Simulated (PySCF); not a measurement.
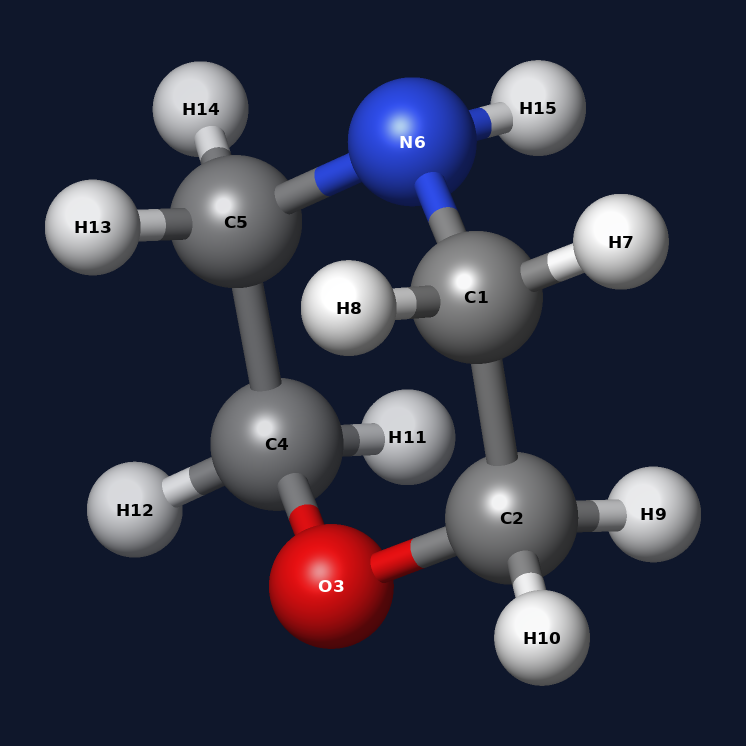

Atoms carry their numbers in the input. The geometry was computed by an optimisation with PBE0-D3(BJ)/def2-SVP. No frequency run is at hand to confirm it as a minimum.

Give the bond lengths.

| bond | length (Å) | order |
| --- | --- | --- |
| C1–C2 | 1.523 | single |
| C1–N6 | 1.452 | single |
| C1–H7 | 1.102 | single |
| C1–H8 | 1.105 | single |
| C2–O3 | 1.405 | single |
| C2–H9 | 1.113 | single |
| C2–H10 | 1.101 | single |
| O3–C4 | 1.405 | single |
| C4–C5 | 1.523 | single |
| C4–H11 | 1.113 | single |
| C4–H12 | 1.101 | single |
| C5–N6 | 1.452 | single |
| C5–H13 | 1.105 | single |
| C5–H14 | 1.102 | single |
| N6–H15 | 1.019 | single |

Time and hardware: the PBE0-D3(BJ)/def2-SVP geometry optimisation behind this (15 atoms in its input) needed 24 s of wall time on one thread of Arm Neoverse V1, with a peak memory of 0.56 GiB. The host was shared, so the time is rough.
